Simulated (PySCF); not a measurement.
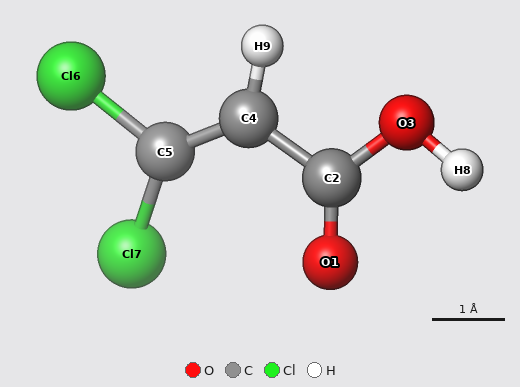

The input geometry (ball-and-stick view, seen at a tilt; atoms are numbered from 1 in the order of the input). Bond lengths as drawn: C–C 1.36 to 1.46 Å, C–Cl 1.70 to 1.72 Å, C–H 1.05 Å, C–O 1.18 to 1.33 Å and H–O 1.04 Å.

# C3H2Cl2O2: NMR shielding calculation

- system: C3H2Cl2O2 (3,3-dichloroacrylic acid), SMILES O=C(O)C=C(Cl)Cl
- method: GIAO PBE0/pcSseg-1 NMR shielding, non-relativistic, gas phase (PySCF 2.14.0)

The geometry comes from this level: GFN2-xTB, MD frame at 8100 fs, 500 K. Figures and captions count atoms from 1; the log counts them from 0 in places.

Log:
```
coarse grid: 9920 points
cycle   1  E = -1185.4285514524  dE =  1.419e+00  |g| = 9.715e-01  |ddm| = 3.104e+00
cycle   2  E = -1184.9494366459  dE =  4.791e-01  |g| = 1.810e+00  |ddm| = 2.372e+00
cycle   3  E = -1185.6029020806  dE = -6.535e-01  |g| = 2.808e-01  |ddm| = 1.801e+00
cycle   4  E = -1185.6157720156  dE = -1.287e-02  |g| = 1.093e-01  |ddm| = 2.397e-01
cycle   5  E = -1185.6176279167  dE = -1.856e-03  |g| = 3.160e-02  |ddm| = 8.139e-02
cycle   6  E = -1185.6178404528  dE = -2.125e-04  |g| = 1.292e-02  |ddm| = 3.896e-02
cycle   7  E = -1185.6178747387  dE = -3.429e-05  |g| = 2.772e-03  |ddm| = 1.061e-02
cycle   8  E = -1185.6178762402  dE = -1.501e-06  |g| = 1.027e-03  |ddm| = 2.902e-03
final grid: 90280 points
cycle   9  E = -1185.6776703873  dE = -1.897e-05  |g| = 1.209e-02  |ddm| = 2.323e-02
cycle  10  E = -1185.6776229628  dE =  4.742e-05  |g| = 1.977e-02  |ddm| = 2.381e-02
cycle  11  E = -1185.6776956706  dE = -7.271e-05  |g| = 2.268e-03  |ddm| = 1.639e-02
cycle  12  E = -1185.6776964450  dE = -7.744e-07  |g| = 8.440e-04  |ddm| = 1.941e-03
cycle  13  E = -1185.6776965653  dE = -1.203e-07  |g| = 9.929e-05  |ddm| = 5.671e-04
cycle  14  E = -1185.6776965668  dE = -1.527e-09  |g| = 5.468e-05  |ddm| = 1.363e-04
cycle  15  E = -1185.6776965675  dE = -6.623e-10  |g| = 1.438e-05  |ddm| = 5.796e-05
```

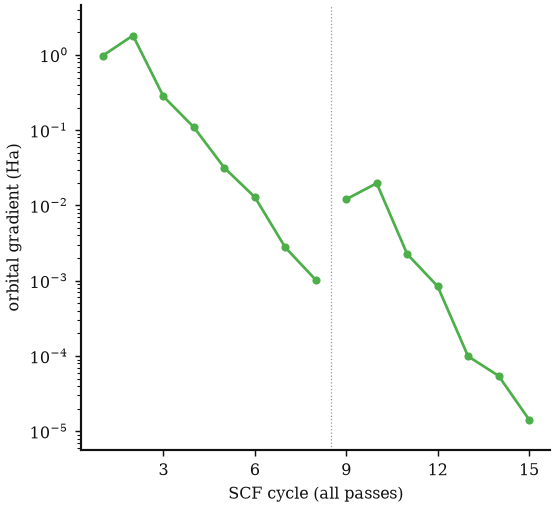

Convergence of the self-consistent field: orbital gradient against the SCF cycle. The dotted line marks the change from a coarse to the final integration grid. The first 8 cycles use a coarse grid, the final grid takes over at cycle 9, and the field converges after 15 cycles in all.

```
converged SCF energy = -1185.6776965675

GIAO shielding tensors (ppm)
atom      isotropic    diamagn.    paramagn.     s11        s22        s33       span
  0 O      -70.713     383.248    -453.960   -295.018   -201.109    283.989    579.006
  1 C       23.705     225.867    -202.162    -73.116     61.254     82.979    156.095
  2 O      111.789     394.551    -282.762    -11.839    109.734    237.473    249.311
  3 C       61.198     252.478    -191.280    -32.279     83.433    132.441    164.720
  4 C       22.660     233.034    -210.374    -63.530     39.149     92.361    155.891
  5 Cl     511.928    1141.232    -629.304    291.438    361.456    882.891    591.453
  6 Cl     478.630    1137.346    -658.716    260.144    353.509    822.238    562.093
  7 H       24.284      30.596      -6.312     19.893     21.069     31.889     11.996
  8 H       25.375      30.455      -5.080     21.998     22.919     31.207      9.208
```

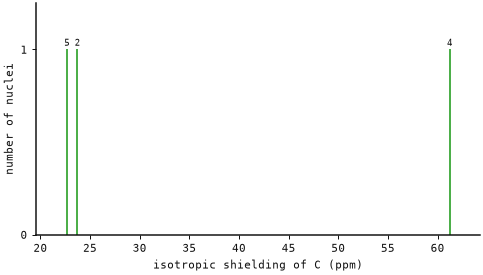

Isotropic shieldings of the carbon nuclei in this fixed geometry, labelled by atom number; shielding grows to the right, so chemical shift grows to the left. The least shielded is C5 (22.7 ppm), the most shielded C4 (61.2 ppm).

The run was set up as follows.

Input:
```
{"job": {"kind": "nmr", "xc": "PBE0", "basis": "pcSseg-1", "pop": false}, "charge": 0, "multiplicity": 1}
O      3.253339    -5.680594     2.318852
C      2.808723    -4.641437     2.667058
O      1.793689    -3.971933     2.136181
C      3.245742    -3.971996     3.883980
C      4.095183    -4.520738     4.795772
Cl     4.584172    -3.621001     6.154205
Cl     4.651485    -6.116813     5.126270
H      1.561851    -4.486451     1.262282
H      2.781468    -3.033905     3.998723
```

The first line tells a small driver script what to run in PySCF; the rest is the geometry in Å.

Launch command:
```bash
OMP_NUM_THREADS=1 python <driver script> task.json out
```

Key numbers:

- outcome: converged
- total energy: −1185.677697 hartree
- HOMO: −7.96 eV
- LUMO: −2.11 eV
- dipole moment: 1.82 D
- isotropic shielding, O: −70.7 to 111.8 ppm
- isotropic shielding, C: 22.7 to 61.2 ppm
- isotropic shielding, Cl: 478.6 to 511.9 ppm
- isotropic shielding, H: 24.3 to 25.4 ppm
- hardware: 1 CPU thread, shared host
- wall time: 12 s
- peak memory: 0.76 GiB

Hardware used: one thread of Arm Neoverse V1. The machine was shared with other jobs.
